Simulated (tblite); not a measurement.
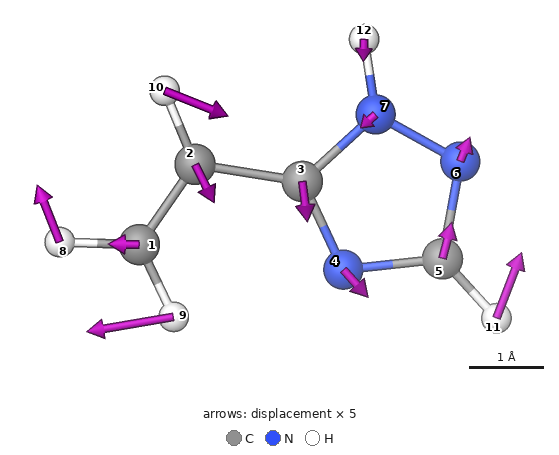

A relaxation of C₄H₅N₃. The starting structure is drawn; purple arrows show the displacements, 5 times their true length. The two geometries are superimposed by the best rigid fit.

Style: ball-and-stick. Shown face on.

The calculation used tblite 0.8.0, GFN2-xTB geometry optimisation, gas phase. 

> Which element moves most?

Hydrogen: up to 0.24 Å, against 0.12 Å for carbon.

> What happened in the run?

After 30 geometry steps the energy has fallen by 0.429 eV. H9 moves most after the best rigid fit: 0.24 Å. Largest moves by element: H 0.24 Å, C 0.12 Å, N 0.10 Å. Some distances before and after: C2–C3 1.477 → 1.441 Å, C5–N6 1.345 → 1.314 Å, N7–H12 1.039 → 1.008 Å, C5–H11 1.098 → 1.070 Å. Among the angles between lasting bonds that change: N4–C5–N6 106.2° → 114.3°, N6–N7–H12 128.2° → 120.6°, C1–C2–C3 115.4° → 122.6°.

The GFN2-xTB geometry optimisation behind this (12 atoms in its input) took 0.15 s of wall time on one thread of Arm Neoverse V1, with a peak memory of 0.18 GiB. The host was shared with other jobs.
